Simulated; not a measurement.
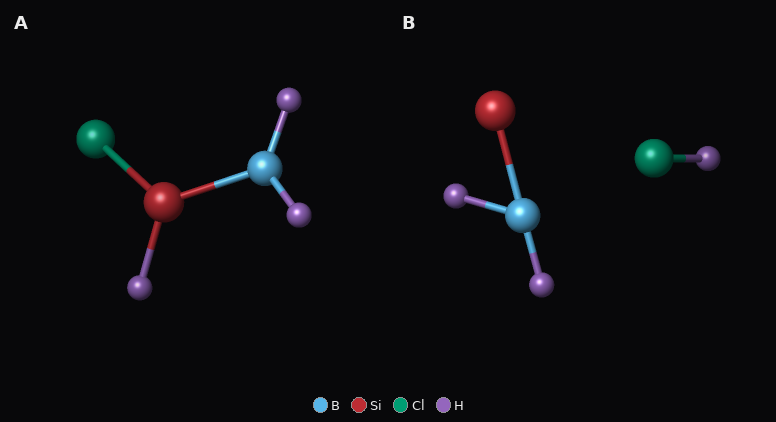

2 stationary structures of one formula. The species has charge −1 and is a spin singlet. Geometries: PBE0-D4/def2-TZVPD. Electronic energies: ωB97M-V/def2-TZVPPD, without zero-point energy. No frequency run is at hand to confirm each as a minimum.

Which structure is the most stable?

Answer. A is lowest (C1); B lies 59.2 kcal/mol above it (C1).

Give E(B) − E(A) in kcal/mol at these levels too: RHF-CCSD(T) (frozen core)/def2-TZVPPD; r2SCAN-D4/def2-TZVPPD; PBE0-D4/def2-TZVPPD; ωB97M-V/def2-TZVPPD; PBE0-D4/def2-TZVPD; B3LYP-D4/def2-TZVPPD; PBE-D4/def2-TZVPPD.

```tsv
level	E(B) − E(A) (kcal/mol)
RHF-CCSD(T) (frozen core)/def2-TZVPPD	+57.2
r2SCAN-D4/def2-TZVPPD	+61.1
PBE0-D4/def2-TZVPPD	+60.4
ωB97M-V/def2-TZVPPD	+59.2
PBE0-D4/def2-TZVPD	+60.7
B3LYP-D4/def2-TZVPPD	+60.6
PBE-D4/def2-TZVPPD	+57.4
```

Run times: 14 timed runs behind this (inputs of 6 atoms) took 2 to 36 s of wall time each (median 4.3 s), on 2 threads of Arm Neoverse V2. The hosts were shared, and the program was a development build.
